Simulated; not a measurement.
# Nudged elastic band, with input and output: AlH₄SF

AlH₄SF, computed with RKS PBE/def2-SVP.

It belongs to a series of runs on one base structure; here: band between the two ends.

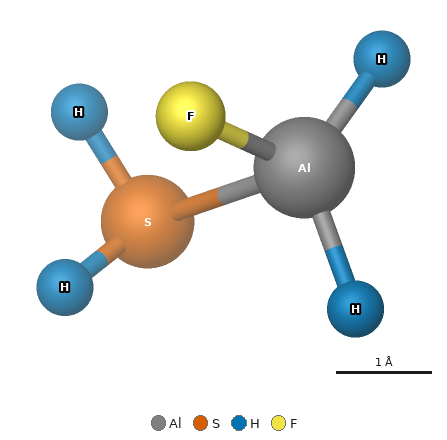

*The starting structure (ball-and-stick view, seen at a tilt). Sticks mark near contacts.*

Bond lengths as drawn: Al–F 1.70 Å, Al–H 1.60 Å, Al–S 2.60 Å and H–S 1.36 Å.

### Input file
```yaml
crystal:
  periodic: [false, false, false]
  atoms:
    - { symbol: Al, position_ang: [-0.253702, -1.06111, 0.208236] }
    - { symbol: S, position_ang: [-0.366852, 1.46635, -0.399786] }
    - { symbol: H, position_ang: [-0.782249, -1.626806, -1.193032] }
    - { symbol: H, position_ang: [-1.134771, -0.983656, 1.542823] }
    - { symbol: H, position_ang: [0.706094, 1.425372, -1.24106] }
    - { symbol: F, position_ang: [1.429669, -1.094135, 0.432069] }
    - { symbol: H, position_ang: [0.401911, 1.873985, 0.65065] }
basis:
  gaussian: { orbitals: def2-SVP }
hamiltonian:
  xc: pbe
neb:
  order_check: false
  images: 7
  f_tol: 0.05
  max_iterations: 60
  final_atoms:
    - { symbol: Al, position_ang: [-0.26507592, -1.05548618, 0.16189874] }
    - { symbol: S, position_ang: [-0.28494566, 1.46989395, -0.58531878] }
    - { symbol: H, position_ang: [-0.97299806, -1.70867257, -1.11490388] }
    - { symbol: H, position_ang: [-0.94372384, -0.90268711, 1.60508042] }
    - { symbol: H, position_ang: [1.04118, 1.30601881, -0.86698256] }
    - { symbol: F, position_ang: [1.4384273, -1.0788576, 0.14670069] }
    - { symbol: H, position_ang: [-0.01276382, 1.9697907, 0.65342536] }
  initial_path:
    images:
      - { positions_ang: [[-0.253702, -1.06111, 0.208236], [-0.366852, 1.46635, -0.399786], [-0.782249, -1.626806, -1.193032], [-1.134771, -0.983656, 1.542823], [0.706094, 1.425372, -1.24106], [1.429669, -1.094135, 0.432069], [0.401911, 1.873985, 0.65065]] }
      - { positions_ang: [[-0.3124664, -1.00742355, 0.16318126], [-0.32151322, 1.52384338, -0.4515545], [-0.84851362, -1.66700691, -1.1556375], [-1.067097, -0.97669008, 1.53438296], [0.81500169, 1.19641462, -1.03569889], [1.4712329, -0.96520839, 0.28156814], [0.26345565, 1.89607093, 0.66365852]] }
      - { positions_ang: [[-0.3712308, -0.95373709, 0.11812652], [-0.27617443, 1.58133675, -0.503323], [-0.91477825, -1.70720781, -1.118243], [-0.999423, -0.96972416, 1.52594293], [0.92390939, 0.96745724, -0.83033778], [1.51279679, -0.83628179, 0.13106729], [0.12500031, 1.91815686, 0.67666705]] }
      - { positions_ang: [[-0.4299952, -0.90005064, 0.07307178], [-0.23083565, 1.63883013, -0.55509149], [-0.98104287, -1.74740872, -1.0808485], [-0.93174901, -0.96275825, 1.51750289], [1.03281708, 0.73849986, -0.62497667], [1.55436069, -0.70735518, -0.01943357], [-0.01345504, 1.9402428, 0.68967557]] }
      - { positions_ang: [[-0.4887596, -0.84636418, 0.02801704], [-0.18549687, 1.6963235, -0.60685999], [-1.04730749, -1.78760963, -1.043454], [-0.86407501, -0.95579233, 1.50906286], [1.14172478, 0.50954248, -0.41961556], [1.59592458, -0.57842858, -0.16993443], [-0.15191039, 1.96232873, 0.70268409]] }
      - { positions_ang: [[-0.43283868, -0.89864468, 0.06148746], [-0.21035907, 1.63971612, -0.60147469], [-1.02873014, -1.76787536, -1.06131647], [-0.88398722, -0.94251602, 1.53306725], [1.11658858, 0.70866156, -0.53145731], [1.55655026, -0.70353583, -0.09077565], [-0.11712375, 1.96419422, 0.69036941]] }
      - { positions_ang: [[-0.37691776, -0.95092518, 0.09495789], [-0.23522126, 1.58310873, -0.59608938], [-1.01015278, -1.7481411, -1.07917894], [-0.90389943, -0.92923972, 1.55707164], [1.09145239, 0.90778064, -0.64329906], [1.51717594, -0.82864309, -0.01161687], [-0.0823371, 1.96605971, 0.67805473]] }
      - { positions_ang: [[-0.32099684, -1.00320568, 0.12842832], [-0.26008346, 1.52650134, -0.59070408], [-0.99157542, -1.72840683, -1.09704141], [-0.92381163, -0.91596341, 1.58107603], [1.06631619, 1.10689972, -0.75514081], [1.47780162, -0.95375035, 0.06754191], [-0.04755046, 1.96792521, 0.66574004]] }
      - { positions_ang: [[-0.26507592, -1.05548618, 0.16189874], [-0.28494566, 1.46989395, -0.58531878], [-0.97299806, -1.70867257, -1.11490388], [-0.94372384, -0.90268711, 1.60508042], [1.04118, 1.30601881, -0.86698256], [1.4384273, -1.0788576, 0.14670069], [-0.01276382, 1.9697907, 0.65342536]] }
```

Command:
```bash
dft run input.yaml --threads 1 --pin off --max-ram 2048MiB --backend cpu --events-out ev --progress --plain --runs-dir out
```

### Output
```
Engine: dft, aarch64-unknown-linux-gnu
Functional definition: PBE
  parameter kappa = 0.804
  parameter beta = 0.06672455060314922
  exchange = pbe_x(kappa = kappa, mu = beta*pi^2/3)
  correlation = pbe_c(beta = beta)
778 factors; their error is unknown
mean field evaluation 1: about -20194.4782 eV, gradient 3.8e1 eV
mean field evaluation 2: about -20182.0143 eV, gradient 9.7e1 eV
mean field evaluation 4: about -20197.2464 eV, gradient 2.0e0 eV
mean field evaluation 8: about -20197.2573 eV, gradient 3.0e-2 eV
mean field evaluation 16: about -20197.2131 eV, gradient 3.3e-5 eV
mean field -20197.21309049 eV, -742.2338909127 hartree, gradient 3.3e-5 eV, S^2 0.000000; 0 other end points of the search recorded, 0 dependent functions left out
the calculation of the forces begins
reference -20197.21312976 eV, -742.2338923559 hartree; 21, 21 occupied and 49, 49 virtual orbitals, 778 factors
778 factors; their error is unknown
mean field evaluation 32: about -20197.2081 eV, gradient 5.2e-5 eV
mean field -20197.20813436 eV, -742.2337087784 hartree, gradient 5.2e-5 eV, S^2 0.000000; 0 other end points of the search recorded, 0 dependent functions left out
[... from here on the field's lines of each further geometry are left out, up to the last ...]
NEB iter   1: max|band force component| = 2.982e0 eV/Å  barrier→ = 0.8982 eV  barrier← = 0.8933 eV  Δτ_max = 0.2000 Å  (217 SCF iters)
NEB iter   2: max|band force component| = 1.951e0 eV/Å  barrier→ = 0.5907 eV  barrier← = 0.5858 eV  Δτ_max = 0.2000 Å  (202 SCF iters)
NEB iter   3: max|band force component| = 2.056e0 eV/Å  barrier→ = 0.5158 eV  barrier← = 0.5108 eV  Δτ_max = 0.0996 Å  (208 SCF iters)
NEB iter   4: max|band force component| = 1.280e0 eV/Å  barrier→ = 0.4663 eV  barrier← = 0.4613 eV  Δτ_max = 0.0997 Å  (185 SCF iters)
NEB iter   5: max|band force component| = 8.778e-1 eV/Å  barrier→ = 0.2758 eV  barrier← = 0.2708 eV  Δτ_max = 0.1001 Å  (184 SCF iters)
NEB iter   6: max|band force component| = 7.852e-1 eV/Å  barrier→ = 0.1723 eV  barrier← = 0.1674 eV  Δτ_max = 0.1002 Å  (184 SCF iters)
NEB iter   7: max|band force component| = 8.643e-1 eV/Å  barrier→ = 0.1096 eV  barrier← = 0.1047 eV  Δτ_max = 0.1001 Å  (183 SCF iters)
NEB iter   8: max|band force component| = 6.935e-1 eV/Å  barrier→ = 0.0747 eV  barrier← = 0.0697 eV  Δτ_max = 0.0996 Å  (184 SCF iters)
NEB iter   9: max|band force component| = 7.706e-1 eV/Å  barrier→ = 0.0463 eV  barrier← = 0.0414 eV  Δτ_max = 0.2000 Å  (184 SCF iters)
NEB iter  10: max|band force component| = 6.301e-1 eV/Å  barrier→ = 0.0220 eV  barrier← = 0.0171 eV  Δτ_max = 0.1994 Å  (187 SCF iters)
NEB iter  11: max|band force component| = 4.217e-1 eV/Å  barrier→ = 0.0212 eV  barrier← = 0.0162 eV  CI = image 4  Δτ_max = 0.1986 Å  (182 SCF iters)
NEB iter  12: max|band force component| = 1.381e0 eV/Å  barrier→ = 0.1442 eV  barrier← = 0.1393 eV  CI = image 5  Δτ_max = 0.1006 Å  (181 SCF iters)
NEB iter  13: max|band force component| = 8.162e-1 eV/Å  barrier→ = 0.0531 eV  barrier← = 0.0481 eV  CI = image 5  Δτ_max = 0.2000 Å  (178 SCF iters)
NEB iter  14: max|band force component| = 2.379e-1 eV/Å  barrier→ = 0.0082 eV  barrier← = 0.0033 eV  CI = image 5  Δτ_max = 0.1412 Å  (184 SCF iters)
NEB iter  15: max|band force component| = 1.888e-1 eV/Å  barrier→ = 0.0062 eV  barrier← = 0.0012 eV  CI = image 5  Δτ_max = 0.0627 Å  (170 SCF iters)
NEB iter  16: max|band force component| = 8.067e-2 eV/Å  barrier→ = 0.0048 eV  barrier← = -0.0002 eV  CI = image 5  Δτ_max = 0.0308 Å  (186 SCF iters)
NEB iter  17: max|band force component| = 8.326e-2 eV/Å  barrier→ = 0.0051 eV  barrier← = 0.0001 eV  CI = image 5  Δτ_max = 0.0156 Å  (181 SCF iters)
NEB iter  18: max|band force component| = 2.407e-1 eV/Å  barrier→ = 0.0044 eV  barrier← = -0.0006 eV  CI = image 7  Δτ_max = 0.0760 Å  (166 SCF iters)
NEB iter  19: max|band force component| = 7.207e-2 eV/Å  barrier→ = 0.0046 eV  barrier← = -0.0004 eV  CI = image 7  Δτ_max = 0.0140 Å  (184 SCF iters)
NEB iter  20: max|band force component| = 5.592e-2 eV/Å  barrier→ = 0.0045 eV  barrier← = -0.0005 eV  CI = image 7  Δτ_max = 0.0080 Å  (167 SCF iters)
the calculation of the forces begins
reference -20197.20922062 eV, -742.2337486975 hartree; 21, 21 occupied and 49, 49 virtual orbitals, 778 factors
778 factors; their error is unknown
mean field evaluation 1216: about -20197.2529 eV, gradient 2.8e-2 eV
mean field -20197.20866144 eV, -742.2337281481 hartree, gradient 1.4e-5 eV, S^2 0.000000; 1 other end points of the search recorded, 0 dependent functions left out
the calculation of the forces begins
reference -20197.20869965 eV, -742.2337295523 hartree; 21, 21 occupied and 49, 49 virtual orbitals, 778 factors
NEB iter  21: max|band force component| = 1.943e-2 eV/Å  barrier→ = 0.0044 eV  barrier← = -0.0005 eV  CI = image 7  Δτ_max = 0.0000 Å  (316 SCF iters)
```

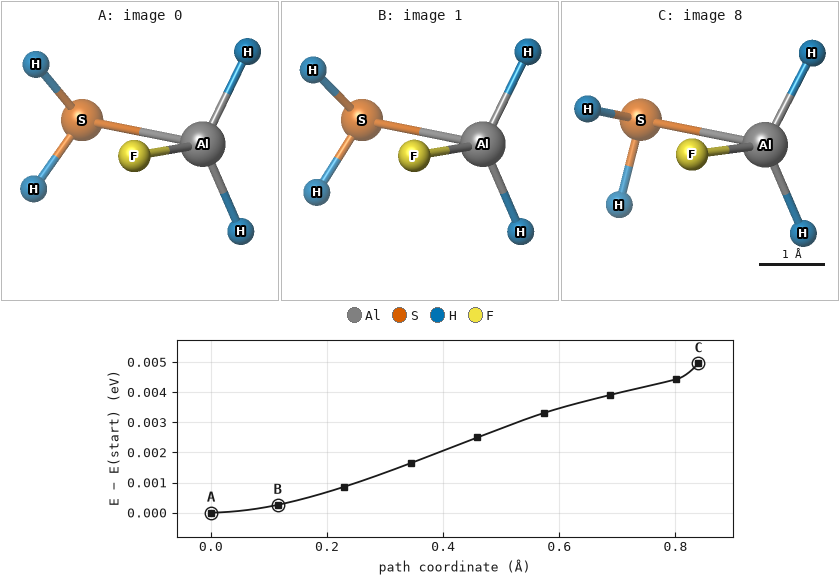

*Images of the last band (counted from 0; ball-and-stick, seen at a tilt) above the energy along the path; the line is a cubic interpolation that uses the forces.*

No image lies above both ends; the end is 0.005 eV above the start. The path is 0.84 Å long. The band converged in 21 iterations.

```
Total energy: -20197.20869965 eV, -742.2337295523 hartree
Atom 0 at    -0.270378    -1.049923     0.151669 Å, force     0.004893     0.004960     0.001095 eV/Å
Atom 1 at    -0.281196     1.473858    -0.567798 Å, force    -0.003029    -0.005098    -0.000560 eV/Å
Atom 2 at    -0.973282    -1.690893    -1.133527 Å, force     0.000820     0.000547     0.000662 eV/Å
Atom 3 at    -0.960556    -0.904493     1.589226 Å, force    -0.001839     0.001339    -0.003729 eV/Å
Atom 4 at     1.040103     1.300085    -0.864666 Å, force    -0.002609    -0.000087     0.000025 eV/Å
Atom 5 at     1.432848    -1.074725     0.147624 Å, force    -0.002415    -0.000105     0.000341 eV/Å
Atom 6 at     0.012561     1.946091     0.677373 Å, force     0.004180    -0.001558     0.002166 eV/Å
Dipole moment:    -0.011657     0.724051    -0.041402 e Å
this run last wrote the band of iteration 21 to [file]
```

### The last band as extended XYZ (Å, eV, eV/Å)
```
7
Properties=species:S:1:pos:R:3:forces:R:3 image=0 energy=-20197.21309
Al   -0.2537   -1.0611    0.2082   -0.0082  -0.0006  -0.0010
S    -0.3669    1.4664   -0.3998   -0.0213  -0.0035  -0.0015
H    -0.7822   -1.6268   -1.1930    0.0011  -0.0004  -0.0019
H    -1.1348   -0.9837    1.5428    0.0005   0.0004   0.0016
H     0.7061    1.4254   -1.2411    0.0092   0.0041   0.0083
F     1.4297   -1.0941    0.4321    0.0066  -0.0001   0.0015
H     0.4019    1.8740    0.6506    0.0122   0.0000  -0.0070
7
Properties=species:S:1:pos:R:3:forces:R:3 image=1 energy=-20197.21283
Al   -0.2585   -1.0615    0.1978   -0.0004   0.0000  -0.0004
S    -0.3567    1.4652   -0.4224    0.0005   0.0003   0.0015
H    -0.8135   -1.6333   -1.1906    0.0013   0.0003   0.0000
H    -1.1158   -0.9693    1.5471   -0.0009  -0.0004  -0.0004
H     0.7686    1.4185   -1.1923   -0.0020   0.0003  -0.0018
F     1.4287   -1.1040    0.3922   -0.0002   0.0002   0.0014
H     0.3473    1.8845    0.6681    0.0017  -0.0007  -0.0004
7
Properties=species:S:1:pos:R:3:forces:R:3 image=2 energy=-20197.21223
Al   -0.2710   -1.0609    0.1768    0.0038  -0.0001  -0.0022
S    -0.3324    1.4721   -0.4317    0.0011  -0.0001   0.0017
H    -0.8522   -1.6230   -1.2045    0.0001   0.0007  -0.0002
H    -1.1069   -0.9625    1.5390   -0.0014  -0.0009   0.0000
H     0.8406    1.4134   -1.1261   -0.0035   0.0005  -0.0027
F     1.4189   -1.1241    0.3441   -0.0026   0.0007   0.0036
H     0.3033    1.8851    0.7023    0.0026  -0.0008  -0.0002
7
Properties=species:S:1:pos:R:3:forces:R:3 image=3 energy=-20197.21145
Al   -0.2780   -1.0613    0.1503   -0.0045   0.0010   0.0016
S    -0.3138    1.4818   -0.4316   -0.0005  -0.0025  -0.0014
H    -0.8885   -1.6094   -1.2237    0.0028   0.0013  -0.0013
H    -1.0881   -0.9707    1.5288    0.0000  -0.0007  -0.0015
H     0.8998    1.4130   -1.0517   -0.0054   0.0015   0.0002
F     1.4146   -1.1345    0.2853    0.0017  -0.0002   0.0026
H     0.2540    1.8810    0.7425    0.0059  -0.0003  -0.0002
7
Properties=species:S:1:pos:R:3:forces:R:3 image=4 energy=-20197.21059
Al   -0.2790   -1.0566    0.1623   -0.0093  -0.0016  -0.0041
S    -0.3007    1.4734   -0.4893   -0.0033  -0.0024   0.0018
H    -0.9014   -1.6451   -1.1892    0.0027   0.0017  -0.0002
H    -1.0748   -0.9330    1.5465    0.0017   0.0012  -0.0009
H     0.9533    1.3737   -1.0179   -0.0023   0.0007  -0.0024
F     1.4159   -1.1203    0.2795    0.0054   0.0005   0.0052
H     0.1867    1.9079    0.7080    0.0052  -0.0002   0.0005
7
Properties=species:S:1:pos:R:3:forces:R:3 image=5 energy=-20197.20978
Al   -0.2744   -1.0573    0.1487   -0.0194   0.0042  -0.0049
S    -0.3001    1.4785   -0.4981    0.0069   0.0001   0.0096
H    -0.9346   -1.6529   -1.1810    0.0006   0.0015  -0.0007
H    -1.0256   -0.9341    1.5575   -0.0002  -0.0024   0.0011
H     0.9788    1.3675   -0.9612   -0.0035  -0.0026  -0.0087
F     1.4239   -1.1102    0.2120    0.0193  -0.0004   0.0058
H     0.1322    1.9085    0.7220   -0.0037  -0.0005  -0.0021
7
Properties=species:S:1:pos:R:3:forces:R:3 image=6 energy=-20197.20918
Al   -0.2748   -1.0524    0.1480   -0.0047   0.0019   0.0014
S    -0.2877    1.4774   -0.5314   -0.0045  -0.0016   0.0006
H    -0.9547   -1.6683   -1.1618    0.0010   0.0006  -0.0012
H    -0.9989   -0.9196    1.5701   -0.0002  -0.0010  -0.0011
H     1.0151    1.3302   -0.9107    0.0015   0.0008  -0.0029
F     1.4264   -1.0930    0.1812    0.0038  -0.0003   0.0022
H     0.0746    1.9256    0.7046    0.0032  -0.0004   0.0009
7
Properties=species:S:1:pos:R:3:forces:R:3 image=7 energy=-20197.20866
Al   -0.2704   -1.0499    0.1517    0.0049   0.0050   0.0011
S    -0.2812    1.4739   -0.5678   -0.0030  -0.0051  -0.0006
H    -0.9733   -1.6909   -1.1335    0.0008   0.0005   0.0007
H    -0.9606   -0.9045    1.5892   -0.0018   0.0013  -0.0037
H     1.0401    1.3001   -0.8647   -0.0026  -0.0001   0.0000
F     1.4328   -1.0747    0.1476   -0.0024  -0.0001   0.0003
H     0.0126    1.9461    0.6774    0.0042  -0.0016   0.0022
7
Properties=species:S:1:pos:R:3:forces:R:3 image=8 energy=-20197.20813
Al   -0.2651   -1.0555    0.1619    0.0250   0.0111   0.0034
S    -0.2849    1.4699   -0.5853   -0.0100  -0.0270  -0.0155
H    -0.9730   -1.7087   -1.1149   -0.0022   0.0087   0.0067
H    -0.9437   -0.9027    1.6051   -0.0025   0.0072  -0.0178
H     1.0412    1.3060   -0.8670   -0.0094  -0.0006   0.0099
F     1.4384   -1.0789    0.1467   -0.0156   0.0068   0.0001
H    -0.0128    1.9698    0.6534    0.0148  -0.0061   0.0132
```

### Results in brief

- outcome: converged
- highest image above the start: 0.004 eV
- highest image above the end: −0.001 eV
- hardware: 1 thread of Arm Neoverse V2, 24 GiB of memory available, shared host
- wall time: 3.4 min
- peak memory: 0.13 GiB

### Remarks

Whether the highest image is a saddle point, and of what order, was not checked.
